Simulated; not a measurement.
Molecular dynamics, with input and output: BH₃Cl₂O (part 1 of 3)

BH₃Cl₂O, computed with RKS PBE/def2-SVP.

It belongs to a series of runs on one base structure; here: dynamics from the highest image of the converged band. Figures and captions count atoms from 1; the log counts them from 0 in places.

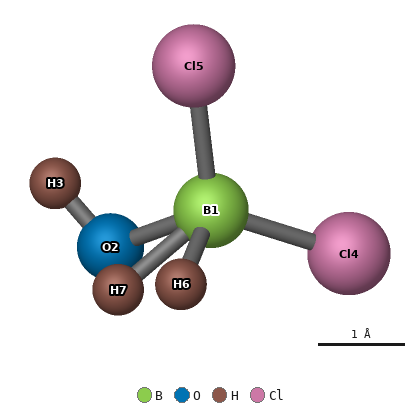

Fig. 1: The structure as given in the input (ball-and-stick view, seen at a tilt; atoms are numbered from 1 in the order of the input). Bond lengths as drawn: B–Cl 1.79 to 1.81 Å, B–H 1.37 to 1.45 Å, B–O 1.55 Å and H–O 0.98 Å.

Results in brief:

| quantity | value |
| --- | --- |
| outcome | finished |
| mean temperature over the second half | 2057 K |
| trajectory | 200 steps, 100 fs |
| ensemble | nve |
| temperature in the input | 100.0 K |
| time step | 0.5 fs |
| potential energy (last step) | −27796.6521 eV |
| mean-field energy (last step) | −27796.6521 eV |
| largest force (length of the vector) (last step) | 2.954 eV/Å |
| hardware | 2 threads of Arm Neoverse V2, 24 GiB of memory available, shared host |
| wall time | 2.7 min (CPU time 5.2 min) |
| peak memory | 0.15 GiB |

Remarks:

So short a trajectory is not equilibrated.

Input:
```yaml
crystal:
  periodic: [false, false, false]
  atoms:
    - { symbol: B, position_ang: [0.083432, 0.185475, 0.130578] }
    - { symbol: O, position_ang: [0.047187, 0.069454, 1.675784] }
    - { symbol: H, position_ang: [-0.879499, -0.115933, 1.935929] }
    - { symbol: Cl, position_ang: [1.531839, -0.566235, -0.604861] }
    - { symbol: Cl, position_ang: [-1.534306, -0.12762, -0.617529] }
    - { symbol: H, position_ang: [0.274611, 1.543553, 0.136391] }
    - { symbol: H, position_ang: [0.143736, 1.229305, 1.12931] }
basis:
  gaussian: { orbitals: def2-SVP }
hamiltonian:
  xc: pbe
md:
  timestep: 0.5
  n_steps: 200
  ensemble: nve
  temperature: 100.0
  initial_velocities: maxwell_boltzmann
  seed: 3672
```

Launched with:
```bash
dft run input.yaml --threads 2 --pin off --max-ram 3072MiB --backend cpu --events-out ev --progress --plain --runs-dir out
```

Output:
```
Engine: dft, aarch64-unknown-linux-gnu
Functional definition: PBE
  parameter kappa = 0.804
  parameter beta = 0.06672455060314922
  exchange = pbe_x(kappa = kappa, mu = beta*pi^2/3)
  correlation = pbe_c(beta = beta)
861 factors; their error is unknown
mean field evaluation 1: about -27791.5782 eV, gradient 4.5e1 eV
mean field evaluation 2: about -27776.2591 eV, gradient 9.9e1 eV
mean field evaluation 4: about -27795.2979 eV, gradient 4.0e0 eV
mean field evaluation 8: about -27795.3409 eV, gradient 2.8e-1 eV
mean field evaluation 16: about -27795.3019 eV, gradient 1.3e-4 eV
mean field -27795.30187983 eV, -1021.4585037516 hartree, gradient 2.1e-5 eV, S^2 0.000000; 0 other end points of the search recorded, 0 dependent functions left out
the calculation of the forces begins
reference -27795.30190560 eV, -1021.4585046985 hartree; 25, 25 occupied and 54, 54 virtual orbitals, 861 factors
md step     0: t =     0.00 fs  T =   100.0 K  F+E_penalty+E_count = -27795.30187983 eV  E_kin = 0.064630 eV  conserved = -27795.23724983 eV  (26 SCF iters)
these checks for a lower state are left out or cut short: starts, cluster_reference, orbital_swaps, neighbouring_geometries, increment
861 factors; their error is unknown
mean field -27795.30047778 eV, -1021.4584522272 hartree, gradient 1.0e-5 eV, S^2 0.000000; 0 other end points of the search recorded, 0 dependent functions left out
the calculation of the forces begins
reference -27795.30050354 eV, -1021.4584531737 hartree; 25, 25 occupied and 54, 54 virtual orbitals, 861 factors
md step     1: t =     0.50 fs  T =    97.9 K  F+E_penalty+E_count = -27795.30047778 eV  E_kin = 0.063250 eV  conserved = -27795.23722786 eV  (29 SCF iters)
[... from here on the SCF iterations and repeated set-up lines of each step are left out, up to the last step ...]
md step     2: t =     1.00 fs  T =    92.5 K  F+E_penalty+E_count = -27795.29696066 eV  E_kin = 0.059796 eV  conserved = -27795.23716421 eV  (29 SCF iters)
md step     3: t =     1.50 fs  T =    85.5 K  F+E_penalty+E_count = -27795.29232955 eV  E_kin = 0.055244 eV  conserved = -27795.23708591 eV  (30 SCF iters)
md step     4: t =     2.00 fs  T =    78.6 K  F+E_penalty+E_count = -27795.28780429 eV  E_kin = 0.050775 eV  conserved = -27795.23702889 eV  (31 SCF iters)
md step     5: t =     2.50 fs  T =    73.1 K  F+E_penalty+E_count = -27795.28427190 eV  E_kin = 0.047254 eV  conserved = -27795.23701802 eV  (30 SCF iters)
md step     6: t =     3.00 fs  T =    69.4 K  F+E_penalty+E_count = -27795.28190841 eV  E_kin = 0.044857 eV  conserved = -27795.23705187 eV  (30 SCF iters)
md step     7: t =     3.50 fs  T =    66.7 K  F+E_penalty+E_count = -27795.28019983 eV  E_kin = 0.043095 eV  conserved = -27795.23710446 eV  (30 SCF iters)
md step     8: t =     4.00 fs  T =    63.7 K  F+E_penalty+E_count = -27795.27833420 eV  E_kin = 0.041191 eV  conserved = -27795.23714283 eV  (30 SCF iters)
md step     9: t =     4.50 fs  T =    59.7 K  F+E_penalty+E_count = -27795.27570638 eV  E_kin = 0.038560 eV  conserved = -27795.23714597 eV  (30 SCF iters)
md step    10: t =     5.00 fs  T =    54.4 K  F+E_penalty+E_count = -27795.27224797 eV  E_kin = 0.035134 eV  conserved = -27795.23711350 eV  (30 SCF iters)
md step    11: t =     5.50 fs  T =    48.6 K  F+E_penalty+E_count = -27795.26844494 eV  E_kin = 0.031383 eV  conserved = -27795.23706163 eV  (31 SCF iters)
md step    12: t =     6.00 fs  T =    43.4 K  F+E_penalty+E_count = -27795.26509328 eV  E_kin = 0.028080 eV  conserved = -27795.23701332 eV  (30 SCF iters)
md step    13: t =     6.50 fs  T =    40.2 K  F+E_penalty+E_count = -27795.26294245 eV  E_kin = 0.025954 eV  conserved = -27795.23698842 eV  (30 SCF iters)
md step    14: t =     7.00 fs  T =    39.3 K  F+E_penalty+E_count = -27795.26238072 eV  E_kin = 0.025383 eV  conserved = -27795.23699754 eV  (30 SCF iters)
md step    15: t =     7.50 fs  T =    40.6 K  F+E_penalty+E_count = -27795.26326564 eV  E_kin = 0.026226 eV  conserved = -27795.23703928 eV  (30 SCF iters)
md step    16: t =     8.00 fs  T =    43.1 K  F+E_penalty+E_count = -27795.26494783 eV  E_kin = 0.027848 eV  conserved = -27795.23710005 eV  (30 SCF iters)
md step    17: t =     8.50 fs  T =    45.4 K  F+E_penalty+E_count = -27795.26648811 eV  E_kin = 0.029331 eV  conserved = -27795.23715726 eV  (28 SCF iters)
md step    18: t =     9.00 fs  T =    46.2 K  F+E_penalty+E_count = -27795.26701657 eV  E_kin = 0.029831 eV  conserved = -27795.23718575 eV  (30 SCF iters)
md step    19: t =     9.50 fs  T =    44.8 K  F+E_penalty+E_count = -27795.26612395 eV  E_kin = 0.028956 eV  conserved = -27795.23716822 eV  (30 SCF iters)
md step    20: t =    10.00 fs  T =    41.8 K  F+E_penalty+E_count = -27795.26412169 eV  E_kin = 0.027016 eV  conserved = -27795.23710590 eV  (30 SCF iters)
md step    21: t =    10.50 fs  T =    38.7 K  F+E_penalty+E_count = -27795.26200955 eV  E_kin = 0.024987 eV  conserved = -27795.23702265 eV  (30 SCF iters)
md step    22: t =    11.00 fs  T =    37.4 K  F+E_penalty+E_count = -27795.26109949 eV  E_kin = 0.024144 eV  conserved = -27795.23695564 eV  (30 SCF iters)
md step    23: t =    11.50 fs  T =    39.5 K  F+E_penalty+E_count = -27795.26244474 eV  E_kin = 0.025510 eV  conserved = -27795.23693484 eV  (29 SCF iters)
md step    24: t =    12.00 fs  T =    45.5 K  F+E_penalty+E_count = -27795.26638436 eV  E_kin = 0.029420 eV  conserved = -27795.23696452 eV  (29 SCF iters)
md step    25: t =    12.50 fs  T =    54.9 K  F+E_penalty+E_count = -27795.27247707 eV  E_kin = 0.035456 eV  conserved = -27795.23702141 eV  (28 SCF iters)
md step    26: t =    13.00 fs  T =    66.2 K  F+E_penalty+E_count = -27795.27985205 eV  E_kin = 0.042781 eV  conserved = -27795.23707084 eV  (29 SCF iters)
md step    27: t =    13.50 fs  T =    78.4 K  F+E_penalty+E_count = -27795.28773985 eV  E_kin = 0.050653 eV  conserved = -27795.23708706 eV  (29 SCF iters)
md step    28: t =    14.00 fs  T =    91.0 K  F+E_penalty+E_count = -27795.29587297 eV  E_kin = 0.058808 eV  conserved = -27795.23706466 eV  (29 SCF iters)
md step    29: t =    14.50 fs  T =   104.5 K  F+E_penalty+E_count = -27795.30458070 eV  E_kin = 0.067564 eV  conserved = -27795.23701627 eV  (29 SCF iters)
md step    30: t =    15.00 fs  T =   120.1 K  F+E_penalty+E_count = -27795.31460335 eV  E_kin = 0.077641 eV  conserved = -27795.23696238 eV  (29 SCF iters)
md step    31: t =    15.50 fs  T =   139.0 K  F+E_penalty+E_count = -27795.32677330 eV  E_kin = 0.089851 eV  conserved = -27795.23692200 eV  (29 SCF iters)
md step    32: t =    16.00 fs  T =   162.2 K  F+E_penalty+E_count = -27795.34171757 eV  E_kin = 0.104812 eV  conserved = -27795.23690551 eV  (28 SCF iters)
md step    33: t =    16.50 fs  T =   190.0 K  F+E_penalty+E_count = -27795.35969029 eV  E_kin = 0.122778 eV  conserved = -27795.23691272 eV  (27 SCF iters)
md step    34: t =    17.00 fs  T =   222.3 K  F+E_penalty+E_count = -27795.38057690 eV  E_kin = 0.143644 eV  conserved = -27795.23693266 eV  (27 SCF iters)
md step    35: t =    17.50 fs  T =   258.6 K  F+E_penalty+E_count = -27795.40406717 eV  E_kin = 0.167118 eV  conserved = -27795.23694884 eV  (27 SCF iters)
md step    36: t =    18.00 fs  T =   298.6 K  F+E_penalty+E_count = -27795.42993380 eV  E_kin = 0.192990 eV  conserved = -27795.23694360 eV  (27 SCF iters)
md step    37: t =    18.50 fs  T =   342.6 K  F+E_penalty+E_count = -27795.45831283 eV  E_kin = 0.221404 eV  conserved = -27795.23690922 eV  (26 SCF iters)
md step    38: t =    19.00 fs  T =   391.4 K  F+E_penalty+E_count = -27795.48982304 eV  E_kin = 0.252966 eV  conserved = -27795.23685747 eV  (27 SCF iters)
md step    39: t =    19.50 fs  T =   446.5 K  F+E_penalty+E_count = -27795.52538532 eV  E_kin = 0.288564 eV  conserved = -27795.23682175 eV  (27 SCF iters)
md step    40: t =    20.00 fs  T =   508.9 K  F+E_penalty+E_count = -27795.56573377 eV  E_kin = 0.328894 eV  conserved = -27795.23683941 eV  (27 SCF iters)
md step    41: t =    20.50 fs  T =   578.6 K  F+E_penalty+E_count = -27795.61086394 eV  E_kin = 0.373938 eV  conserved = -27795.23692594 eV  (28 SCF iters)
md step    42: t =    21.00 fs  T =   654.2 K  F+E_penalty+E_count = -27795.65982814 eV  E_kin = 0.422778 eV  conserved = -27795.23705024 eV  (29 SCF iters)
md step    43: t =    21.50 fs  T =   733.5 K  F+E_penalty+E_count = -27795.71120528 eV  E_kin = 0.474063 eV  conserved = -27795.23714264 eV  (29 SCF iters)
md step    44: t =    22.00 fs  T =   815.4 K  F+E_penalty+E_count = -27795.76410494 eV  E_kin = 0.526964 eV  conserved = -27795.23714125 eV  (28 SCF iters)
md step    45: t =    22.50 fs  T =   900.4 K  F+E_penalty+E_count = -27795.81900379 eV  E_kin = 0.581951 eV  conserved = -27795.23705277 eV  (27 SCF iters)
md step    46: t =    23.00 fs  T =   991.2 K  F+E_penalty+E_count = -27795.87755096 eV  E_kin = 0.640581 eV  conserved = -27795.23697018 eV  (28 SCF iters)
md step    47: t =    23.50 fs  T =  1089.5 K  F+E_penalty+E_count = -27795.94115387 eV  E_kin = 0.704148 eV  conserved = -27795.23700584 eV  (28 SCF iters)
md step    48: t =    24.00 fs  T =  1194.7 K  F+E_penalty+E_count = -27796.00934346 eV  E_kin = 0.772155 eV  conserved = -27795.23718862 eV  (28 SCF iters)
md step    49: t =    24.50 fs  T =  1302.7 K  F+E_penalty+E_count = -27796.07937456 eV  E_kin = 0.841938 eV  conserved = -27795.23743666 eV  (28 SCF iters)
md step    50: t =    25.00 fs  T =  1407.7 K  F+E_penalty+E_count = -27796.14745722 eV  E_kin = 0.909825 eV  conserved = -27795.23763265 eV  (28 SCF iters)
md step    51: t =    25.50 fs  T =  1505.2 K  F+E_penalty+E_count = -27796.21054169 eV  E_kin = 0.972827 eV  conserved = -27795.23771437 eV  (27 SCF iters)
md step    52: t =    26.00 fs  T =  1593.1 K  F+E_penalty+E_count = -27796.26731795 eV  E_kin = 1.029619 eV  conserved = -27795.23769875 eV  (27 SCF iters)
md step    53: t =    26.50 fs  T =  1671.6 K  F+E_penalty+E_count = -27796.31802614 eV  E_kin = 1.080381 eV  conserved = -27795.23764531 eV  (27 SCF iters)
md step    54: t =    27.00 fs  T =  1742.2 K  F+E_penalty+E_count = -27796.36357231 eV  E_kin = 1.125961 eV  conserved = -27795.23761155 eV  (27 SCF iters)
md step    55: t =    27.50 fs  T =  1805.6 K  F+E_penalty+E_count = -27796.40461617 eV  E_kin = 1.166985 eV  conserved = -27795.23763134 eV  (27 SCF iters)
md step    56: t =    28.00 fs  T =  1861.8 K  F+E_penalty+E_count = -27796.44101092 eV  E_kin = 1.203302 eV  conserved = -27795.23770919 eV  (26 SCF iters)
md step    57: t =    28.50 fs  T =  1909.2 K  F+E_penalty+E_count = -27796.47171941 eV  E_kin = 1.233902 eV  conserved = -27795.23781752 eV  (26 SCF iters)
md step    58: t =    29.00 fs  T =  1945.5 K  F+E_penalty+E_count = -27796.49526007 eV  E_kin = 1.257366 eV  conserved = -27795.23789395 eV  (26 SCF iters)
md step    59: t =    29.50 fs  T =  1969.4 K  F+E_penalty+E_count = -27796.51069367 eV  E_kin = 1.272838 eV  conserved = -27795.23785566 eV  (26 SCF iters)
md step    60: t =    30.00 fs  T =  1982.4 K  F+E_penalty+E_count = -27796.51885711 eV  E_kin = 1.281201 eV  conserved = -27795.23765608 eV  (26 SCF iters)
md step    61: t =    30.50 fs  T =  1989.2 K  F+E_penalty+E_count = -27796.52298189 eV  E_kin = 1.285628 eV  conserved = -27795.23735428 eV  (26 SCF iters)
md step    62: t =    31.00 fs  T =  1997.0 K  F+E_penalty+E_count = -27796.52773768 eV  E_kin = 1.290632 eV  conserved = -27795.23710578 eV  (26 SCF iters)
md step    63: t =    31.50 fs  T =  2011.3 K  F+E_penalty+E_count = -27796.53692005 eV  E_kin = 1.299884 eV  conserved = -27795.23703573 eV  (26 SCF iters)
md step    64: t =    32.00 fs  T =  2033.9 K  F+E_penalty+E_count = -27796.55165017 eV  E_kin = 1.314535 eV  conserved = -27795.23711486 eV  (26 SCF iters)
md step    65: t =    32.50 fs  T =  2063.5 K  F+E_penalty+E_count = -27796.57080871 eV  E_kin = 1.333608 eV  conserved = -27795.23720035 eV  (27 SCF iters)
md step    66: t =    33.00 fs  T =  2098.0 K  F+E_penalty+E_count = -27796.59313097 eV  E_kin = 1.355947 eV  conserved = -27795.23718382 eV  (27 SCF iters)
md step    67: t =    33.50 fs  T =  2138.0 K  F+E_penalty+E_count = -27796.61883997 eV  E_kin = 1.381764 eV  conserved = -27795.23707569 eV  (27 SCF iters)
md step    68: t =    34.00 fs  T =  2185.6 K  F+E_penalty+E_count = -27796.64954930 eV  E_kin = 1.412580 eV  conserved = -27795.23696920 eV  (27 SCF iters)
md step    69: t =    34.50 fs  T =  2243.4 K  F+E_penalty+E_count = -27796.68687393 eV  E_kin = 1.449912 eV  conserved = -27795.23696241 eV  (26 SCF iters)
md step    70: t =    35.00 fs  T =  2311.3 K  F+E_penalty+E_count = -27796.73090579 eV  E_kin = 1.493802 eV  conserved = -27795.23710385 eV  (27 SCF iters)
md step    71: t =    35.50 fs  T =  2385.9 K  F+E_penalty+E_count = -27796.77941683 eV  E_kin = 1.542039 eV  conserved = -27795.23737786 eV  (27 SCF iters)
md step    72: t =    36.00 fs  T =  2460.7 K  F+E_penalty+E_count = -27796.82805818 eV  E_kin = 1.590340 eV  conserved = -27795.23771800 eV  (27 SCF iters)
md step    73: t =    36.50 fs  T =  2527.3 K  F+E_penalty+E_count = -27796.87141477 eV  E_kin = 1.633393 eV  conserved = -27795.23802217 eV  (27 SCF iters)
md step    74: t =    37.00 fs  T =  2578.5 K  F+E_penalty+E_count = -27796.90463930 eV  E_kin = 1.666460 eV  conserved = -27795.23817916 eV  (27 SCF iters)
md step    75: t =    37.50 fs  T =  2610.4 K  F+E_penalty+E_count = -27796.92519170 eV  E_kin = 1.687072 eV  conserved = -27795.23811949 eV  (27 SCF iters)
md step    76: t =    38.00 fs  T =  2624.1 K  F+E_penalty+E_count = -27796.93384812 eV  E_kin = 1.695964 eV  conserved = -27795.23788436 eV  (27 SCF iters)
md step    77: t =    38.50 fs  T =  2624.7 K  F+E_penalty+E_count = -27796.93400057 eV  E_kin = 1.696359 eV  conserved = -27795.23764146 eV  (27 SCF iters)
md step    78: t =    39.00 fs  T =  2617.3 K  F+E_penalty+E_count = -27796.92913975 eV  E_kin = 1.691565 eV  conserved = -27795.23757517 eV  (27 SCF iters)
md step    79: t =    39.50 fs  T =  2603.2 K  F+E_penalty+E_count = -27796.92016371 eV  E_kin = 1.682443 eV  conserved = -27795.23772067 eV  (27 SCF iters)
md step    80: t =    40.00 fs  T =  2579.2 K  F+E_penalty+E_count = -27796.90487981 eV  E_kin = 1.666956 eV  conserved = -27795.23792421 eV  (27 SCF iters)
md step    81: t =    40.50 fs  T =  2541.0 K  F+E_penalty+E_count = -27796.88024502 eV  E_kin = 1.642256 eV  conserved = -27795.23798874 eV  (27 SCF iters)
md step    82: t =    41.00 fs  T =  2487.2 K  F+E_penalty+E_count = -27796.84529551 eV  E_kin = 1.607463 eV  conserved = -27795.23783236 eV  (26 SCF iters)
md step    83: t =    41.50 fs  T =  2421.3 K  F+E_penalty+E_count = -27796.80242807 eV  E_kin = 1.564909 eV  conserved = -27795.23751948 eV  (26 SCF iters)
md step    84: t =    42.00 fs  T =  2350.8 K  F+E_penalty+E_count = -27796.75650076 eV  E_kin = 1.519319 eV  conserved = -27795.23718208 eV  (27 SCF iters)
md step    85: t =    42.50 fs  T =  2283.6 K  F+E_penalty+E_count = -27796.71280809 eV  E_kin = 1.475868 eV  conserved = -27795.23693992 eV  (27 SCF iters)
md step    86: t =    43.00 fs  T =  2225.4 K  F+E_penalty+E_count = -27796.67516795 eV  E_kin = 1.438307 eV  conserved = -27795.23686056 eV  (27 SCF iters)
md step    87: t =    43.50 fs  T =  2178.4 K  F+E_penalty+E_count = -27796.64482151 eV  E_kin = 1.407875 eV  conserved = -27795.23694649 eV  (27 SCF iters)
```
